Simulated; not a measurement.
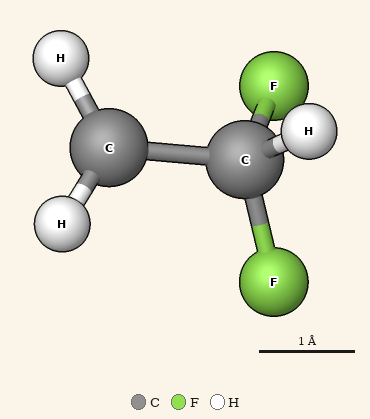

The starting structure (ball-and-stick view, seen at a tilt).

## Geometry relaxation, with input and output: C₂H₃F₂

System: C₂H₃F₂, multiplicity 2, SMILES [CH2]C(F)F.
Method: HF/STO-3G, UHF.

The geometry comes from this level: PBE0-D4/def2-TZVP.

**Input file**
```yaml
basis:
  gaussian: {orbitals: STO-3G}
crystal:
  periodic: [false, false, false]
  atoms:
    - {symbol: C, position_ang: [-0.468000, 0.743100, -0.025100]}
    - {symbol: C, position_ang: [0.348800, -0.483100, -0.009500]}
    - {symbol: F, position_ang: [0.499900, -0.944400, 1.262800]}
    - {symbol: F, position_ang: [-0.245800, -1.466400, -0.738900]}
    - {symbol: H, position_ang: [-1.057400, 0.978000, -0.899700]}
    - {symbol: H, position_ang: [-0.376000, 1.451700, 0.785400]}
    - {symbol: H, position_ang: [1.359700, -0.346900, -0.420900]}
magnetization: {spin_polarized: true, initial_magnetization: 1}
hamiltonian: {xc: hf}
relax: {f_tol: 0.002}
output: {orbitals: {seedname: orbitals}}
```

Launched with:
```bash
dft run molecule.yaml --threads 1 --pin off --max-ram 3480MiB --events-out events.jsonl --progress --plain --runs-dir runs
```

**What the program printed**
```
The last accepted step is kept in runs//last_step.txt (removed where the run ends without a failure and the disk answers)
Functional definition: HF
  name "HF"
  exchange = exact_x
  correlation = 0
352 factors; integrals over basis functions are off by at most 8.1e-6 eV
mean field evaluation 1: about -7413.0120 eV, gradient 2.2e1 eV
mean field evaluation 2: about -7413.1628 eV, gradient 2.2e1 eV
mean field evaluation 4: about -7416.8451 eV, gradient 1.7e0 eV
mean field evaluation 8: about -7416.8849 eV, gradient 3.3e-2 eV
mean field -7416.88486125 eV, -272.5654913059 hartree, gradient 5.9e-5 eV, S^2 0.765188; 0 other end points of the search recorded, 0 dependent functions left out
the calculation of the forces begins
reference -7416.88486125 eV, -272.5654913059 hartree; 17, 16 occupied and 6, 7 virtual orbitals, 352 factors
relax step   1: F+E_penalty+E_count = -7416.88486125 eV  Δ(F+E_penalty+E_count) = +0.000e0 eV  max|allowed force component| = 2.088e0 eV/Å  Δτ_max = 0.0000 Å  (32 SCF iters, accepted)
these checks for a lower state are left out or cut short: starts, cluster_reference, orbital_swaps, neighbouring_geometries, increment
352 factors; integrals over basis functions are off by at most 8.3e-6 eV
mean field -7417.00780984 eV, -272.5700095833 hartree, gradient 1.7e-5 eV, S^2 0.766078; 0 other end points of the search recorded, 0 dependent functions left out
the calculation of the forces begins
reference -7417.00780984 eV, -272.5700095833 hartree; 17, 16 occupied and 6, 7 virtual orbitals, 352 factors
relax step   2: F+E_penalty+E_count = -7417.00780984 eV  Δ(F+E_penalty+E_count) = -1.229e-1 eV  max|allowed force component| = 3.961e-1 eV/Å  Δτ_max = 0.0410 Å  (28 SCF iters, accepted)
these checks for a lower state are left out or cut short: starts, cluster_reference, orbital_swaps, neighbouring_geometries, increment
352 factors; integrals over basis functions are off by at most 8.0e-6 eV
mean field evaluation 16: about -7416.8339 eV, gradient 7.5e-1 eV
mean field -7417.01386780 eV, -272.5702322090 hartree, gradient 1.4e-5 eV, S^2 0.766026; 0 other end points of the search recorded, 0 dependent functions left out
the calculation of the forces begins
reference -7417.01386780 eV, -272.5702322090 hartree; 17, 16 occupied and 6, 7 virtual orbitals, 352 factors
relax step   3: F+E_penalty+E_count = -7417.01386780 eV  Δ(F+E_penalty+E_count) = -6.058e-3 eV  max|allowed force component| = 8.985e-2 eV/Å  Δτ_max = 0.0204 Å  (27 SCF iters, accepted)
these checks for a lower state are left out or cut short: starts, cluster_reference, orbital_swaps, neighbouring_geometries, increment
352 factors; integrals over basis functions are off by at most 9.1e-6 eV
mean field -7417.01688570 eV, -272.5703431148 hartree, gradient 1.1e-5 eV, S^2 0.765281; 0 other end points of the search recorded, 0 dependent functions left out
the calculation of the forces begins
reference -7417.01688570 eV, -272.5703431148 hartree; 17, 16 occupied and 6, 7 virtual orbitals, 352 factors
relax step   4: F+E_penalty+E_count = -7417.01688570 eV  Δ(F+E_penalty+E_count) = -3.018e-3 eV  max|allowed force component| = 1.112e-1 eV/Å  Δτ_max = 0.0345 Å  (27 SCF iters, accepted)
these checks for a lower state are left out or cut short: starts, cluster_reference, orbital_swaps, neighbouring_geometries, increment
352 factors; integrals over basis functions are off by at most 1.0e-5 eV
mean field -7417.01789415 eV, -272.5703801745 hartree, gradient 1.3e-5 eV, S^2 0.764636; 0 other end points of the search recorded, 0 dependent functions left out
the calculation of the forces begins
reference -7417.01789415 eV, -272.5703801745 hartree; 17, 16 occupied and 6, 7 virtual orbitals, 352 factors
relax step   5: F+E_penalty+E_count = -7417.01789415 eV  Δ(F+E_penalty+E_count) = -1.008e-3 eV  max|allowed force component| = 1.773e-2 eV/Å  Δτ_max = 0.0155 Å  (27 SCF iters, accepted)
these checks for a lower state are left out or cut short: starts, cluster_reference, orbital_swaps, neighbouring_geometries, increment
352 factors; integrals over basis functions are off by at most 9.8e-6 eV
mean field evaluation 32: about -7416.8455 eV, gradient 7.1e-4 eV
mean field -7417.01791864 eV, -272.5703810746 hartree, gradient 1.2e-5 eV, S^2 0.764666; 0 other end points of the search recorded, 0 dependent functions left out
the calculation of the forces begins
reference -7417.01791864 eV, -272.5703810746 hartree; 17, 16 occupied and 6, 7 virtual orbitals, 352 factors
relax step   6: F+E_penalty+E_count = -7417.01791864 eV  Δ(F+E_penalty+E_count) = -2.449e-5 eV  max|allowed force component| = 3.662e-3 eV/Å  Δτ_max = 0.0055 Å  (29 SCF iters, accepted)
these checks for a lower state are left out or cut short: starts, cluster_reference, orbital_swaps, neighbouring_geometries, increment
352 factors; integrals over basis functions are off by at most 9.7e-6 eV
mean field -7417.01792471 eV, -272.5703812978 hartree, gradient 1.2e-5 eV, S^2 0.764660; 0 other end points of the search recorded, 0 dependent functions left out
the calculation of the forces begins
reference -7417.01792471 eV, -272.5703812978 hartree; 17, 16 occupied and 6, 7 virtual orbitals, 352 factors
relax step   7: F+E_penalty+E_count = -7417.01792471 eV  Δ(F+E_penalty+E_count) = -6.074e-6 eV  max|allowed force component| = 1.347e-3 eV/Å  Δτ_max = 0.0039 Å  (29 SCF iters, accepted)
these checks for a lower state are left out or cut short: starts, cluster_reference, orbital_swaps, neighbouring_geometries, increment
352 factors; integrals over basis functions are off by at most 9.4e-6 eV
mean field -7417.01792979 eV, -272.5703814846 hartree, gradient 1.2e-5 eV, S^2 0.764660; 0 other end points of the search recorded, 0 dependent functions left out
the calculation of the forces begins
reference -7417.01792979 eV, -272.5703814846 hartree; 17, 16 occupied and 6, 7 virtual orbitals, 352 factors
relax step   8: F+E_penalty+E_count = -7417.01792979 eV  Δ(F+E_penalty+E_count) = -5.083e-6 eV  max|allowed force component| = 2.953e-3 eV/Å  Δτ_max = 0.0084 Å  (28 SCF iters, accepted)
these checks for a lower state are left out or cut short: starts, cluster_reference, orbital_swaps, neighbouring_geometries, increment
352 factors; integrals over basis functions are off by at most 9.3e-6 eV
mean field -7417.01793030 eV, -272.5703815033 hartree, gradient 1.2e-5 eV, S^2 0.764659; 0 other end points of the search recorded, 0 dependent functions left out
the calculation of the forces begins
reference -7417.01793030 eV, -272.5703815033 hartree; 17, 16 occupied and 6, 7 virtual orbitals, 352 factors
relax step   9: F+E_penalty+E_count = -7417.01793030 eV  Δ(F+E_penalty+E_count) = -5.082e-7 eV  max|allowed force component| = 1.089e-3 eV/Å  Δτ_max = 0.0016 Å  (28 SCF iters, accepted)
```

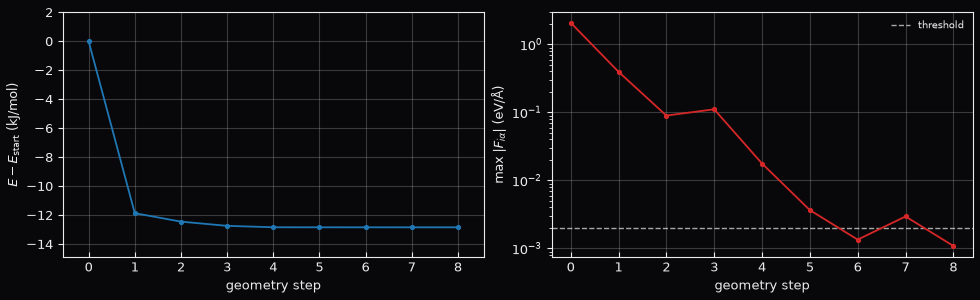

Progress of the relaxation, step by step (the first geometry is step 0 here and step 1 in the log).

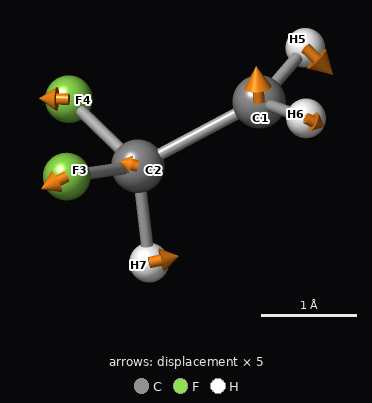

The starting structure with the displacements as orange arrows, magnified 5 times (ball-and-stick view, seen at an oblique angle). The two geometries are laid on each other by the best rigid fit. The atom that moves furthest after the best rigid fit is H5 (0.083 Å). By element the largest moves are H 0.083 Å, C 0.081 Å, F 0.065 Å. Among the contacts that change: C1–C2 1.473 → 1.537 Å, C2–F3 1.362 → 1.381 Å, C2–H7 1.100 → 1.114 Å. Among the angles that change: C1–C2–H7 113.7° → 110.3°, H5–C1–H6 120.7° → 118.5°. Over 8 geometry steps the energy falls by 12.8 kJ/mol. Largest force component: 2.1 eV/Å at the start, 0.0011 eV/Å at the end. (Atoms are counted from 1 in the order of the input.)

```
352 factors; integrals over basis functions are off by at most 9.3e-6 eV
mean field -7417.01793030 eV, -272.5703815033 hartree, gradient 1.2e-5 eV, S^2 0.764659; 1 other end points of the search recorded, 0 dependent functions left out
the calculation of the forces begins
reference -7417.01793030 eV, -272.5703815033 hartree; 17, 16 occupied and 6, 7 virtual orbitals, 352 factors
Total energy: -7417.01793030 eV, -272.5703815033 hartree
Atom 0 at    -0.543074     0.735652     0.005275 Å, force     0.000225     0.000352    -0.000379 eV/Å
Atom 1 at     0.342998    -0.520026     0.001983 Å, force    -0.001089     0.000021     0.000483 eV/Å
Atom 2 at     0.531155    -0.991304     1.286576 Å, force     0.000346     0.000108    -0.000527 eV/Å
Atom 3 at    -0.240591    -1.530556    -0.736885 Å, force     0.000558     0.000101     0.000009 eV/Å
Atom 4 at    -1.006113     1.038349    -0.924867 Å, force     0.000249    -0.000021     0.000720 eV/Å
Atom 5 at    -0.362399     1.488174     0.761748 Å, force    -0.000209    -0.000226    -0.000424 eV/Å
Atom 6 at     1.339224    -0.288289    -0.439730 Å, force    -0.000080    -0.000335     0.000119 eV/Å
Dipole moment:     0.070708     0.299093    -0.106691 e Å
```

**Trajectory as extended XYZ (Å, eV, eV/Å), 9 frames, from step=1 to step=9**
```
7
Properties=species:S:1:pos:R:3:forces:R:3 step=1 energy=-7416.88486
C    -0.4680    0.7431   -0.0251   -1.1916   2.0878  -0.0920
C     0.3488   -0.4831   -0.0095    1.2942  -1.1784  -0.1616
F     0.4999   -0.9444    1.2628    0.1053  -0.5047   1.4462
F    -0.2458   -1.4664   -0.7389   -0.7383  -1.1070  -0.8091
H    -1.0574    0.9780   -0.8997   -0.0077   0.1132   0.0484
H    -0.3760    1.4517    0.7854   -0.0603   0.0823  -0.0771
H     1.3597   -0.3469   -0.4209    0.5983   0.5067  -0.3548
7
Properties=species:S:1:pos:R:3:forces:R:3 step=2 energy=-7417.00781
C    -0.4839    0.7582   -0.0226   -0.3222   0.3961   0.0183
C     0.3548   -0.5105   -0.0045    0.3951  -0.3202  -0.0546
F     0.5092   -0.9769    1.2861   -0.0038  -0.0489   0.0729
F    -0.2478   -1.5066   -0.7462   -0.0434  -0.0771  -0.0290
H    -1.0590    1.0090   -0.9020    0.0130   0.0083  -0.0336
H    -0.3809    1.4806    0.7741    0.0308   0.0190   0.0070
H     1.3689   -0.3219   -0.4307   -0.0695   0.0228   0.0190
7
Properties=species:S:1:pos:R:3:forces:R:3 step=3 energy=-7417.01387
C    -0.5025    0.7560   -0.0145   -0.0898   0.0112   0.0354
C     0.3545   -0.5166   -0.0024    0.0530  -0.0520  -0.0050
F     0.5143   -0.9876    1.2872   -0.0077   0.0124  -0.0334
F    -0.2431   -1.5166   -0.7458    0.0114   0.0241   0.0196
H    -1.0521    1.0189   -0.9078    0.0326   0.0000  -0.0113
H    -0.3733    1.4909    0.7682    0.0309  -0.0008  -0.0154
H     1.3634   -0.3130   -0.4308   -0.0304   0.0051   0.0101
7
Properties=species:S:1:pos:R:3:forces:R:3 step=4 energy=-7417.01689
C    -0.5310    0.7440    0.0006    0.0289  -0.0814   0.0136
C     0.3488   -0.5206    0.0011   -0.1112   0.0694   0.0217
F     0.5202   -0.9972    1.2873    0.0017   0.0260  -0.0614
F    -0.2376   -1.5250   -0.7456    0.0351   0.0497   0.0290
H    -1.0341    1.0270   -0.9160    0.0462  -0.0123   0.0446
H    -0.3560    1.4988    0.7575    0.0057  -0.0408  -0.0525
H     1.3508   -0.2949   -0.4307   -0.0064  -0.0106   0.0049
7
Properties=species:S:1:pos:R:3:forces:R:3 step=5 energy=-7417.01789
C    -0.5426    0.7361    0.0072    0.0047  -0.0097  -0.0008
C     0.3433   -0.5196    0.0029    0.0041  -0.0134   0.0030
F     0.5235   -0.9979    1.2862   -0.0027   0.0026  -0.0024
F    -0.2357   -1.5261   -0.7450   -0.0019   0.0026   0.0021
H    -1.0213    1.0290   -0.9176   -0.0074   0.0002  -0.0177
H    -0.3488    1.4972    0.7512    0.0052   0.0102   0.0175
H     1.3428   -0.2866   -0.4309   -0.0020   0.0076  -0.0016
7
Properties=species:S:1:pos:R:3:forces:R:3 step=6 energy=-7417.01792
C    -0.5424    0.7361    0.0065   -0.0036   0.0014   0.0011
C     0.3432   -0.5200    0.0027    0.0030   0.0037  -0.0022
F     0.5256   -0.9961    1.2864   -0.0007  -0.0004   0.0009
F    -0.2371   -1.5275   -0.7427   -0.0013  -0.0007   0.0005
H    -1.0171    1.0314   -0.9201    0.0010  -0.0008  -0.0004
H    -0.3524    1.4947    0.7546    0.0003  -0.0014   0.0004
H     1.3414   -0.2865   -0.4334    0.0013  -0.0017  -0.0003
7
Properties=species:S:1:pos:R:3:forces:R:3 step=7 energy=-7417.01793
C    -0.5427    0.7359    0.0062    0.0003   0.0005  -0.0003
C     0.3432   -0.5199    0.0025   -0.0013   0.0002   0.0004
F     0.5271   -0.9947    1.2864    0.0007   0.0001   0.0004
F    -0.2381   -1.5283   -0.7410    0.0000  -0.0004  -0.0004
H    -1.0141    1.0333   -0.9214    0.0004   0.0000   0.0000
H    -0.3552    1.4928    0.7566   -0.0003  -0.0004   0.0001
H     1.3410   -0.2871   -0.4352    0.0003   0.0000  -0.0003
7
Properties=species:S:1:pos:R:3:forces:R:3 step=8 energy=-7417.01793
C    -0.5431    0.7357    0.0054    0.0007   0.0010  -0.0010
C     0.3430   -0.5200    0.0020   -0.0009  -0.0018   0.0012
F     0.5305   -0.9919    1.2865    0.0002   0.0006  -0.0007
F    -0.2402   -1.5302   -0.7375    0.0004   0.0006   0.0000
H    -1.0074    1.0375   -0.9244    0.0011   0.0003   0.0030
H    -0.3612    1.4889    0.7610   -0.0011  -0.0012  -0.0023
H     1.3395   -0.2881   -0.4390   -0.0005   0.0005  -0.0001
7
Properties=species:S:1:pos:R:3:forces:R:3 step=9 energy=-7417.01793
C    -0.5431    0.7357    0.0053    0.0002   0.0004  -0.0004
C     0.3430   -0.5200    0.0020   -0.0011   0.0000   0.0005
F     0.5312   -0.9913    1.2866    0.0003   0.0001  -0.0005
F    -0.2406   -1.5306   -0.7369    0.0006   0.0001   0.0000
H    -1.0061    1.0383   -0.9249    0.0002   0.0000   0.0007
H    -0.3624    1.4882    0.7617   -0.0002  -0.0002  -0.0004
H     1.3392   -0.2883   -0.4397   -0.0001  -0.0003   0.0001
```

**Summary**

| quantity | value |
| --- | --- |
| outcome | converged |
| total energy | −272.570382 hartree |
| basis functions | 23 |
| largest force | 0.001 eV/Å |
| ⟨S²⟩ | 0.765 |
| SCF solution under orbital rotations | stable |
| HOMO (either spin) | −9.80 eV |
| LUMO (either spin) | 7.87 eV |
| dipole moment | 1.56 D |
| hardware | 1 thread of Arm Neoverse N1, 112 GiB of memory available, shared host |
| wall time | 6.9 s |
| peak memory | 0.085 GiB |
